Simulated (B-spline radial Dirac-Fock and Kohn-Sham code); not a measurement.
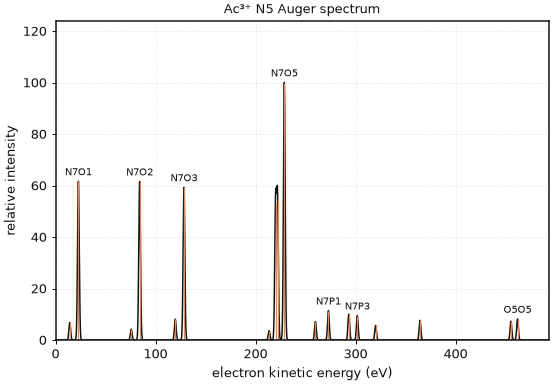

**Figure.** Auger and Coster–Kronig groups that fill an N5 (4d5/2) hole, broadened by 2.0 eV full width. Kinetic energies count from the vacuum level; very weak lines are left out. The figure is for Ac³⁺ ([Rn]), inside a Watson sphere of charge −3 and radius 2 Å that stands in for a crystal. Method: independent-particle Coulomb rates on relativistic LDA orbitals, configuration-average energies from Dirac–Fock (computed with a B-spline radial code). Widths ruled by Coster–Kronig decay come out up to twice the measured ones in this model.

The strongest group is N5-N7O5 at 228.8 eV (20 % of the non-radiative width), followed by N5-N7O1 at 22.90 eV (12 %), N5-N7O2 at 84.13 eV (12 %), N5-N7O3 at 128.5 eV (12 %). The lines shown span 14.29 eV to 462.0 eV.
